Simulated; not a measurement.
## Bands by layer and vacuum level of TiN(100) with 1 of 4 top-layer N replaced by C

How far below the vacuum do the levels of TiN(100) with 1 of 4 top-layer N replaced by C lie, and where along the normal do they sit?

Program: an electronic-structure code. Level of theory: DFT, PBE, plane-wave PAW, default files, scalar-relativistic. Results are calculated unless marked as measured.

## (1) Set-up

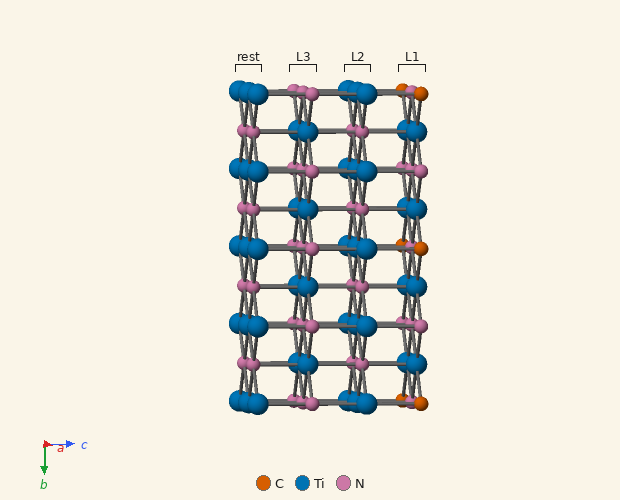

Start, viewed from the side, with the c axis across the page; carbon orange, titanium blue, nitrogen pink. 1×2×1 cells are drawn. Some periodic images of atoms are drawn too.

The cell holds 32 atoms: 1 C, 16 Ti and 15 N. Cell: a = 5.999 Å, b = 5.999 Å, c = 20.363 Å, α = 90.0°, β = 90.0°, γ = 90.0°. It derives from TiN. How the cell was made: substituted face; site: N; replaced by C; 1 of 4 top-layer sites; top-layer sites changed, of 4: 1. Regions: L1, 8 atoms (1 C, 4 Ti and 3 N); L2, 8 atoms (4 Ti and 4 N); L3, 8 atoms (4 N and 4 Ti); rest, 8 atoms (4 Ti and 4 N). Vacuum lies along c.

Coordinates:

```cif
data_structure
_symmetry_space_group_name_H-M 'P 1'
_symmetry_Int_Tables_number 1
_cell_length_a 5.9991
_cell_length_b 5.9991
_cell_length_c 20.3630
_cell_angle_alpha 90.000
_cell_angle_beta 90.000
_cell_angle_gamma 90.000
_cell_volume 732.85
loop_
_atom_site_label
_atom_site_type_symbol
_atom_site_fract_x
_atom_site_fract_y
_atom_site_fract_z
_atom_site_occupancy
C1 C 0.00000 0.00000 0.65624 1
Ti2 Ti 0.25000 0.25000 0.65624 1
N3 N 0.00000 0.50000 0.65624 1
Ti4 Ti 0.25000 0.75000 0.65624 1
N5 N 0.50000 0.00000 0.65624 1
Ti6 Ti 0.75000 0.25000 0.65624 1
N7 N 0.50000 0.50000 0.65624 1
Ti8 Ti 0.75000 0.75000 0.65624 1
Ti9 Ti 0.00000 0.00000 0.55208 1
N10 N 0.25000 0.25000 0.55208 1
Ti11 Ti 0.00000 0.50000 0.55208 1
N12 N 0.25000 0.75000 0.55208 1
Ti13 Ti 0.50000 0.00000 0.55208 1
N14 N 0.75000 0.25000 0.55208 1
Ti15 Ti 0.50000 0.50000 0.55208 1
N16 N 0.75000 0.75000 0.55208 1
N17 N 0.00000 0.00000 0.44792 1
Ti18 Ti 0.25000 0.25000 0.44792 1
N19 N 0.00000 0.50000 0.44792 1
Ti20 Ti 0.25000 0.75000 0.44792 1
N21 N 0.50000 0.00000 0.44792 1
Ti22 Ti 0.75000 0.25000 0.44792 1
N23 N 0.50000 0.50000 0.44792 1
Ti24 Ti 0.75000 0.75000 0.44792 1
Ti25 Ti 0.00000 0.00000 0.34376 1
N26 N 0.25000 0.25000 0.34376 1
Ti27 Ti 0.00000 0.50000 0.34376 1
N28 N 0.25000 0.75000 0.34376 1
Ti29 Ti 0.50000 0.00000 0.34376 1
N30 N 0.75000 0.25000 0.34376 1
Ti31 Ti 0.50000 0.50000 0.34376 1
N32 N 0.75000 0.75000 0.34376 1
```

## (2) Relaxing the atoms

The cut or typed positions aren't at rest, and spectra shift with geometry, so the relaxation comes first. 16 atoms are held to stand for the bulk. A dipole correction cancels the field between unlike faces.

Contents of input.yaml:

```yaml
crystal:
  lattice:
    - [5.9990939316, 0.0, 0.0]
    - [0.0, 5.9990939316, 0.0]
    - [0.0, 0.0, 20.363]
  atoms:
    - { symbol: C, position: [0.0, 0.0, 0.656239257] }
    - { symbol: Ti, position: [0.25, 0.25, 0.656239257], spin: -0.6 }
    - { symbol: "N", position: [0.0, 0.5, 0.656239257] }
    - { symbol: Ti, position: [0.25, 0.75, 0.656239257], spin: -0.6 }
    - { symbol: "N", position: [0.5, 0.0, 0.656239257] }
    - { symbol: Ti, position: [0.75, 0.25, 0.656239257], spin: -0.6 }
    - { symbol: "N", position: [0.5, 0.5, 0.656239257] }
    - { symbol: Ti, position: [0.75, 0.75, 0.656239257], spin: -0.6 }
    - { symbol: Ti, position: [0.0, 0.0, 0.552079752], spin: 0.6 }
    - { symbol: "N", position: [0.25, 0.25, 0.552079752] }
    - { symbol: Ti, position: [0.0, 0.5, 0.552079752], spin: 0.6 }
    - { symbol: "N", position: [0.25, 0.75, 0.552079752] }
    - { symbol: Ti, position: [0.5, 0.0, 0.552079752], spin: 0.6 }
    - { symbol: "N", position: [0.75, 0.25, 0.552079752] }
    - { symbol: Ti, position: [0.5, 0.5, 0.552079752], spin: 0.6 }
    - { symbol: "N", position: [0.75, 0.75, 0.552079752] }
    - { symbol: "N", position: [0.0, 0.0, 0.447920248] }
    - { symbol: Ti, position: [0.25, 0.25, 0.447920248], spin: -0.6 }
    - { symbol: "N", position: [0.0, 0.5, 0.447920248] }
    - { symbol: Ti, position: [0.25, 0.75, 0.447920248], spin: -0.6 }
    - { symbol: "N", position: [0.5, 0.0, 0.447920248] }
    - { symbol: Ti, position: [0.75, 0.25, 0.447920248], spin: -0.6 }
    - { symbol: "N", position: [0.5, 0.5, 0.447920248] }
    - { symbol: Ti, position: [0.75, 0.75, 0.447920248], spin: -0.6 }
    - { symbol: Ti, position: [0.0, 0.0, 0.343760743], spin: 0.6 }
    - { symbol: "N", position: [0.25, 0.25, 0.343760743] }
    - { symbol: Ti, position: [0.0, 0.5, 0.343760743], spin: 0.6 }
    - { symbol: "N", position: [0.25, 0.75, 0.343760743] }
    - { symbol: Ti, position: [0.5, 0.0, 0.343760743], spin: 0.6 }
    - { symbol: "N", position: [0.75, 0.25, 0.343760743] }
    - { symbol: Ti, position: [0.5, 0.5, 0.343760743], spin: 0.6 }
    - { symbol: "N", position: [0.75, 0.75, 0.343760743] }
magnetization:
  spin_polarized: true
kpoints:
  mp_grid: { grid: [6, 6, 1] }
scf:
  occupations: { method: fermi_dirac, width: 0.05 }
  n_extra_bands: 23
hamiltonian:
  xc: pbe
  pseudopotentials: { kind: paw }
output:
  forces: true
  write_potential: true
  volumetric_format: []
efield:
  axis: 3
  dipole_correction: true
relax:
  f_tol: 0.03
  max_steps: 45
  constraints:
    - { sites: [24, 25, 26, 27, 28, 29, 30, 31, 16, 17, 18, 19, 20, 21, 22, 23] }
```

Command:

```bash
$ dft run input.yaml --threads 4 --pin off --max-ram 8192MiB --backend cpu --events-out ev --progress --plain --runs-dir out
```

Numbers of over 12 decimals in the logs are rounded to 6 here.

The program printed:

```text
scf.n_extra_bands = 23 over 136 filled bands (N_el = 271.0): the run solves 159 bands
Engine: dft, x86_64-unknown-linux-gnu
Pseudopotentials: kind: paw
Pseudopotential: C, paw, valence charge 4, recommended cutoff 420 eV (normal), C.paw
Pseudopotential: Ti, paw, valence charge 12, recommended cutoff 420 eV (normal), Ti.paw
Pseudopotential: N, paw, valence charge 5, recommended cutoff 420 eV (normal), N.paw
Functional definition: PBE
  parameter kappa = 0.804
  parameter beta = 0.066725
  exchange = pbe_x(kappa = kappa, mu = beta*pi^2/3)
  correlation = pbe_c(beta = beta)
Crystal: 32 atoms, lattice volume = 732.847 Å³
Basis set: ecut = 420 eV, 14329 PW (Γ), exchange–correlation on 90×90×288 points (8 copies of the dense FFT grid, shifted against one another)
Bands: 159, of which v1, the nominal top of the filled ones, is band 136 counted from 1 (135 counted from 0)
Symmetry: 8 space group operations
k-points: 10 of 36
Non-local potential: C, projectors of the file, l = 0: 2, l = 1: 2, l = 2: 1
Non-local potential: Ti, projectors of the file, l = 0: 3, l = 1: 2, l = 2: 3, l = 3: 1
Non-local potential: N, projectors of the file, l = 0: 2, l = 1: 2, l = 2: 1
PAW form: soft (Blöchl's): semilocal exchange-correlation on the pseudo side does not see the compensation charge
PAW one-centre angular grid: C, 110 points (default); XC on 64 Gauss nodes
PAW one-centre angular grid: Ti, 590 points (default); XC on 64 Gauss nodes
PAW one-centre angular grid: N, 110 points (default); XC on 64 Gauss nodes
Initial density: superposition of atomic densities (neutral atoms: chi_scale 0, normalization atom)
Starting moments: Σ|m| = 9.6 μB on 16 of 32 sites
Initial wavefunctions: pseudopotential atomic-orbital guess
Functional: x = pbe(κ = 0.804, μ = 0.219515), c = pbe(β = 0.066725)
SCF iter   1: F=—  HF=-46102.424224 eV  |F-HF|=—  |Δ(HF+E_count)|=         —  Δρ=6.88e-2 (↑6.88e-2 ↓6.86e-2)  dr2=2.00e2  dr2_m=1.34e0  M=0.033 μB ∫|m|=3.314 μB  β_m=0.30  ethr=3.10e-3  p=-0.000 e·Å  D=-1.14e-8 V/Å  ΔV_dip=0.00 eV  dr2_dipole=7.19e-1  V_vac-E_F(+/−)=8.04/8.04 eV  ⟨swp⟩=7.3  Hψ=14370  notcnv=0  defer=10
Mixer restart at iter 1: flushing history
efield: sawtooth ramp at fractional position 0.9500 (placed from the atoms, in the widest stretch of the axis that holds none; the zero of the levels goes with the place), width 0.1000; the density the first Hamiltonian is built on has a dipole p = -0.000 e·Å; the dipole correction subtracts the counter field D = -1.14e-8 V/Å, which shifts the + side's vacuum level by +0.00 eV against the − side's; the planar-averaged density in the ramp window peaks in size at 1.5e-5 e/Å³
preconditioner: auto → LDOS  [metal: Δε(μ)=0.021 eV  Ē_g=9.921 eV  σ=0.050 eV  W_gap=0.10  n_scr=138 (ndim 8)  ℏωp=16.4 eV  f_vac=0.488  D(μ)=16.28/eV (n_scr^D=92)]
spin=Collinear: LDOS preconditioning applied to the charge; magnetization (m = ρ↑ − ρ↓) channel mixes plain (no charge-response kernel on spin).
SCF iter   2: F=—  HF=-46066.081140 eV  |F-HF|=—  |Δ(HF+E_count)|=    3.63e1  Δρ=3.65e-2 (↑3.65e-2 ↓3.65e-2)  dr2=5.82e1  dr2_m=6.96e-1  M=0.097 μB ∫|m|=3.110 μB  β_m=0.46  ethr=3.10e-3  p=-0.022 e·Å  D=-5.36e-3 V/Å  ΔV_dip=0.11 eV  dr2_dipole=3.77e-1  V_vac-E_F(+/−)=5.45/5.34 eV  ⟨swp⟩=6.8  Hψ=8516  notcnv=0  defer=84
density mixer auto → msr1: a metal under ldos (density of states about μ 1.28 of a free-electron gas's, 138 screened modes)
SCF iter   3: F=—  HF=-46051.328472 eV  |F-HF|=—  |Δ(HF+E_count)|=    1.48e1  Δρ=1.04e-2 (↑1.04e-2 ↓1.02e-2)  dr2=1.83e0  dr2_m=1.39e-1  M=0.132 μB ∫|m|=2.294 μB  β_m=0.58  ethr=3.10e-3  p=-0.054 e·Å  D=-1.32e-2 V/Å  ΔV_dip=0.27 eV  dr2_dipole=3.36e-4  V_vac-E_F(+/−)=2.35/2.09 eV  ⟨swp⟩=8.9  Hψ=10349  notcnv=0  defer=48
SCF iter   4: F=—  HF=-46051.869170 eV  |F-HF|=—  |Δ(HF+E_count)|=   5.41e-1  Δρ=5.07e-3 (↑4.89e-3 ↓5.07e-3)  dr2=6.35e-1  dr2_m=5.75e-2  M=0.152 μB ∫|m|=1.621 μB  β_m=0.67  ethr=6.75e-4  p=-0.044 e·Å  D=-1.09e-2 V/Å  ΔV_dip=0.22 eV  dr2_dipole=5.58e-5  V_vac-E_F(+/−)=2.76/2.54 eV  ⟨swp⟩=8.3  Hψ=7347  notcnv=0  defer=27
SCF iter   5: F=—  HF=-46051.848008 eV  |F-HF|=—  |Δ(HF+E_count)|=   2.12e-2  Δρ=1.73e-3 (↑1.73e-3 ↓1.67e-3)  dr2=5.25e-2  dr2_m=1.48e-2  M=0.151 μB ∫|m|=0.983 μB  β_m=0.70  ethr=2.34e-4  p=-0.044 e·Å  D=-1.08e-2 V/Å  ΔV_dip=0.22 eV  dr2_dipole=4.03e-3  V_vac-E_F(+/−)=2.54/2.32 eV  ⟨swp⟩=6.2  Hψ=5989  notcnv=0  defer=27
SCF iter   6: F=—  HF=-46051.885932 eV  |F-HF|=—  |Δ(HF+E_count)|=         —  Δρ=1.47e-3 (↑1.46e-3 ↓1.47e-3)  dr2=2.97e-2  dr2_m=1.12e-2  M=0.088 μB ∫|m|=0.412 μB  β_m=0.70  ethr=1.94e-5  p=-0.037 e·Å  D=-9.17e-3 V/Å  ΔV_dip=0.19 eV  dr2_dipole=1.78e-3  V_vac-E_F(+/−)=2.58/2.39 eV  ⟨swp⟩=4.3  Hψ=6044  notcnv=0  defer=9
SCF iter   7: F=—  HF=-46051.884413 eV  |F-HF|=—  |Δ(HF+E_count)|=   1.52e-3  Δρ=7.53e-4 (↑6.82e-4 ↓7.53e-4)  dr2=1.34e-2  dr2_m=1.96e-3  M=0.058 μB ∫|m|=0.214 μB  β_m=0.85  ethr=1.10e-5  p=-0.032 e·Å  D=-7.80e-3 V/Å  ΔV_dip=0.16 eV  dr2_dipole=5.64e-4  V_vac-E_F(+/−)=2.62/2.46 eV  ⟨swp⟩=2.4  Hψ=3978  notcnv=0  defer=9
SCF iter   8: F=—  HF=-46051.883934 eV  |F-HF|=—  |Δ(HF+E_count)|=   4.79e-4  Δρ=1.82e-4 (↑1.82e-4 ↓1.79e-4)  dr2=5.51e-4  dr2_m=1.82e-4  M=0.024 μB ∫|m|=0.066 μB  β_m=0.92  ethr=4.95e-6  p=-0.025 e·Å  D=-6.20e-3 V/Å  ΔV_dip=0.13 eV  dr2_dipole=8.15e-5  V_vac-E_F(+/−)=2.67/2.54 eV  ⟨swp⟩=3.3  Hψ=4802  notcnv=0  defer=9
SCF iter   9: F=—  HF=-46051.884046 eV  |F-HF|=—  |Δ(HF+E_count)|=   1.11e-4  Δρ=6.83e-5 (↑6.60e-5 ↓6.83e-5)  dr2=1.23e-4  dr2_m=9.24e-6  M=0.008 μB ∫|m|=0.014 μB  β_m=0.84  ethr=2.03e-7  p=-0.022 e·Å  D=-5.40e-3 V/Å  ΔV_dip=0.11 eV  dr2_dipole=1.28e-9  V_vac-E_F(+/−)=2.68/2.57 eV  ⟨swp⟩=3.8  Hψ=6667  notcnv=0  defer=7
SCF iter  10: F=—  HF=-46051.884033 eV  |F-HF|=—  |Δ(HF+E_count)|=   1.30e-5  Δρ=2.68e-5 (↑2.68e-5 ↓1.52e-5)  dr2=1.32e-5  dr2_m=1.46e-6  M=0.003 μB ∫|m|=0.006 μB  β_m=0.87  ethr=4.54e-8  p=-0.021 e·Å  D=-5.17e-3 V/Å  ΔV_dip=0.11 eV  dr2_dipole=2.82e-6  V_vac-E_F(+/−)=2.68/2.57 eV  ⟨swp⟩=3.0  Hψ=5261  notcnv=0  defer=6
SCF iter  11: F=—  HF=-46051.884032 eV  |F-HF|=—  |Δ(HF+E_count)|=   7.38e-7  Δρ=1.12e-5 (↑1.12e-5 ↓8.95e-6)  dr2=2.52e-6  dr2_m=3.19e-7  M=0.002 μB ∫|m|=0.003 μB  β_m=0.88  ethr=4.87e-9  p=-0.021 e·Å  D=-5.08e-3 V/Å  ΔV_dip=0.10 eV  dr2_dipole=5.09e-11  V_vac-E_F(+/−)=2.68/2.58 eV  ⟨swp⟩=3.3  Hψ=6323  notcnv=0  defer=6
[...]
SCF 6 converged in 3 iterations: F = -46052.405896 eV  dr2 = 1.34e-8
relax step   6: F+E_penalty+E_count = -46052.40589593 eV  Δ(F+E_penalty+E_count) = -1.413e-7 eV  max|allowed force component| = 2.218e-2 eV/Å  Δτ_max = 0.0000 Å  (3 SCF iters, accepted)
NSCF: frozen V_eff on 10 k-points
the band table was solved once a step of the walk had ended and its energy, with any forces and stress, was formed, with the checks that follow a solve (14894 applications of the Hamiltonian). They found nothing against the state; the energy, forces and stress were not computed again (output.eigenvalues in the input reference)
WARN: The output density's exchange-correlation potential varies sharply where the density is thin. Do not read a vacuum level from v_tot or v_xc, or from such a field of the output density. On a cell that repeats whose density bears no net charge and no dipole along the vacuum's axis use v_es (v_loc + v_h of the components); under efield.dipole_correction with no amplitude use v_es + v_field, which holds any externa [...]
SCF converged after 3 iterations
Magnetization: 0.0000 μB (135.5000 up, 135.5000 down)
Absolute magnetization: 0.0000 μB (∫|ρ↑−ρ↓|, with the PAW one-centre terms)
Spin contamination: 0.0000 ħ² per cell (⟨S²⟩ above its minimum at these occupations)
Per-site moments (μB) at R_I (Å): [(-1.4237441864824706e-7, 0.875962), (3.162397174633375e-7, 0.827938), (-2.1669368619495622e-7, 0.876453), (3.162397175096004e-7, 0.827938), (-2.1669368610365539e-7, 0.876453), (3.162397174854686e-7, 0.827938), (-3.954852927590543e-7, 0.880199), (3.162397174853003e-7, 0.827938), (-1.0886321654974569e-6, 0.875255), (4.468460421623456e-8, 0.827938), (-9.286965921149087e-8, 0.872780), ( [...]
Free energy (F): -46052.405896 eV
Harris-Foulkes:  -46052.405896 eV  (|F-HF|=6.40e-9)
Internal energy: -46052.235849 eV  (E = F + TS)
E sigma→0 (E₀):  -46052.320873 eV
Entropy (-TS):   -0.170046 eV (-5.314 meV/atom)
Fermi energy:    5.523348 eV
Dipole field:    D = -0.032155 V/Å  (p = -0.130225 e·Å, saw-weighted, corrected)
Work function:   Φ+ = 3.0755 eV   Φ− = 2.4203 eV
Levels:          The Fermi level and band energies are counted from a zero that moves with the ramp; work functions are not
Vacuum region:   at the solve's end the planar-averaged density reaches 2.33e-5 e/Å³ inside the ramp window [0.9009, 0.0991] (bound 1e-5 e/Å³)
--- Per-component energies (eV) ---
  E_band       = -4563.030604
  E_kinetic    = 6425.867188
  E_local      = -234624.677243  (includes V_loc(G=0)·N_el)
  E_nonlocal   = 805.851008
  E_hartree    = 114510.343783
  E_xc         = -2530.502267
  E_vxc        = -3186.410438  (∫ρ·V_xc dr)
  E_paw        = -18754.644006  (= ΣΔE_a)
  E_vpaw       = -3004.197294  (= ΣTr[D̂ρ^β])
  E_aug_tail   = 0.003032  (compensation charges beyond the density's cutoff)
  E_efield     = 0.002094  (sawtooth field / dipole correction)
  E_vefield    = -0.200259  (∫n·V_field dr)
  E_ewald      = 88115.520563
  E_smearing   = -0.170046  (= −TS)
  E_closure    = 0.000000  (closes the sum)
  Σ components = -46052.405896   (vs F -46052.405896, Δ=0.00e0)
--- Forces (eV/Å), atoms counted from 1 ---
  atom   1  C      0.00000000    -0.00000000     0.00213715
  atom   2  Ti     0.01519148     0.01519148     0.00147352
  atom   3  N      0.00000000     0.00000000     0.00283483
  atom   4  Ti     0.01519148    -0.01519148     0.00147352
  atom   5  N      0.00000000     0.00000000     0.00283483
  atom   6  Ti    -0.01519148     0.01519148     0.00147352
  atom   7  N      0.00000000     0.00000000     0.00753564
  atom   8  Ti    -0.01519148    -0.01519148     0.00147352
  atom   9  Ti    -0.00000000    -0.00000000    -0.01642991
  atom  10  N      0.00526482     0.00526482    -0.01012926
  atom  11  Ti    -0.00000000    -0.00000000    -0.02217660
  atom  12  N      0.00526482    -0.00526482    -0.01012926
  atom  13  Ti    -0.00000000     0.00000000    -0.02217660
  atom  14  N     -0.00526482     0.00526482    -0.01012926
  atom  15  Ti     0.00000000     0.00000000     0.00656307
  atom  16  N     -0.00526482    -0.00526482    -0.01012926
  atom  17  N     -0.00000000     0.00000000    -0.87408495
  atom  18  Ti     0.01791942     0.01791942     0.18137076
  atom  19  N     -0.00000000    -0.00000000    -0.89768508
  atom  20  Ti     0.01791942    -0.01791942     0.18137076
  atom  21  N     -0.00000000    -0.00000000    -0.89768508
  atom  22  Ti    -0.01791942     0.01791942     0.18137076
  atom  23  N     -0.00000000     0.00000000    -0.82834513
  atom  24  Ti    -0.01791942    -0.01791942     0.18137076
  atom  25  Ti     0.00000000     0.00000000     1.91064966
  atom  26  N     -0.01222390    -0.01222390    -1.23572923
  atom  27  Ti     0.00000000     0.00000000     1.95907144
  atom  28  N     -0.01222390     0.01222390    -1.23572923
  atom  29  Ti     0.00000000     0.00000000     1.95907144
  atom  30  N      0.01222390    -0.01222390    -1.23572923
  atom  31  Ti     0.00000000    -0.00000000     1.96003316
  atom  32  N      0.01222390     0.01222390    -1.23572923
  max |Σ_I F_I| component: 9.10e-5 eV/Å
--- Band table (eV; the first three rows and the last of 20) ---
  k-point 0 ↑: bands = [... 132 lower, 4.2124, 4.8340, 5.2141, 5.2141, 5.4943, 5.5123, 5.5123, 6.2613, ... 19 higher]
  k-point 1 ↑: bands = [... 132 lower, 4.6763, 5.1915, 5.2973, 5.2991, 5.4945, 5.4956, 5.5957, 6.0270, ... 19 higher]
  k-point 2 ↑: bands = [... 132 lower, 5.2681, 5.4137, 5.4433, 5.5612, 5.5632, 5.5634, 5.5797, 5.6492, ... 19 higher]
  k-point 9 ↓: bands = [... 132 lower, 5.7208, 5.7208, 5.7234, 5.7246, 6.1479, 6.1479, 6.1638, 6.1810, ... 19 higher]
--- Relaxed structure (6 steps of the walk, 6 accepted, 0 SCFs on fresh bases) ---
  F+E_penalty+E_count = -46052.40589593 eV   max|allowed force component| = 2.218e-2 eV/Å
  atoms:
    - { symbol: C, position: [3.499690199796842e-18, 0, 0.661546] }
    - { symbol: Ti, position: [0.249163, 0.249163, 0.651618] }
    - { symbol: N, position: [1.023677173018759e-18, 0.500000, 0.657791] }
    - { symbol: Ti, position: [0.249163, 0.750837, 0.651618] }
    - { symbol: N, position: [0.500000, 0, 0.657791] }
    - { symbol: Ti, position: [0.750837, 0.249163, 0.651618] }
    - { symbol: N, position: [0.500000, 0.500000, 0.659281] }
    - { symbol: Ti, position: [0.750837, 0.750837, 0.651618] }
    - { symbol: Ti, position: [2.4354679222467945e-19, 0, 0.552449] }
    - { symbol: N, position: [0.250094, 0.250094, 0.553052] }
    - { symbol: Ti, position: [-1.6742580883144358e-19, 0.500000, 0.551826] }
    - { symbol: N, position: [0.250094, 0.749906, 0.553052] }
    - { symbol: Ti, position: [0.500000, 0, 0.551826] }
    - { symbol: N, position: [0.749906, 0.250094, 0.553052] }
    - { symbol: Ti, position: [0.500000, 0.500000, 0.551753] }
    - { symbol: N, position: [0.749906, 0.749906, 0.553052] }
    - { symbol: N, position: [0.0, 0.0, 0.447920248] }
    - { symbol: Ti, position: [0.250000, 0.250000, 0.447920248] }
    - { symbol: N, position: [0.0, 0.500000, 0.447920248] }
    - { symbol: Ti, position: [0.250000, 0.750000, 0.447920248] }
    - { symbol: N, position: [0.500000, 0.0, 0.447920248] }
    - { symbol: Ti, position: [0.750000, 0.250000, 0.447920248] }
    - { symbol: N, position: [0.500000, 0.500000, 0.447920248] }
    - { symbol: Ti, position: [0.750000, 0.750000, 0.447920248] }
    - { symbol: Ti, position: [0.0, 0.0, 0.343760743] }
    - { symbol: N, position: [0.250000, 0.250000, 0.343760743] }
    - { symbol: Ti, position: [0.0, 0.500000, 0.343760743] }
    - { symbol: N, position: [0.250000, 0.750000, 0.343760743] }
    - { symbol: Ti, position: [0.500000, 0.0, 0.343760743] }
    - { symbol: N, position: [0.750000, 0.250000, 0.343760743] }
    - { symbol: Ti, position: [0.500000, 0.500000, 0.343760743] }
    - { symbol: N, position: [0.750000, 0.750000, 0.343760743] }
```

Run time: 6.5 min. Hardware: 4 threads of Intel Xeon at 2.80GHz (Skylake/Cascade Lake), shared host; peak memory 3.2 GiB; 23 min of CPU time.

(Part 1 of 3 ends here.)

[Logs are printed without paths, hosts, clocks, repeated set-up lines and the standing remarks that a program may print on its own settings, such as how far it seeks lower states.]

[Hosts, paths, dates, database ids (printed as entryN), source tags and the programs' standing remarks are cut or masked in the printed files.]

[Maps of the electrostatic potential energy from the program leave out the sawtooth potential of an applied field or a dipole correction, so their vacuum need not be flat; work functions include it.]
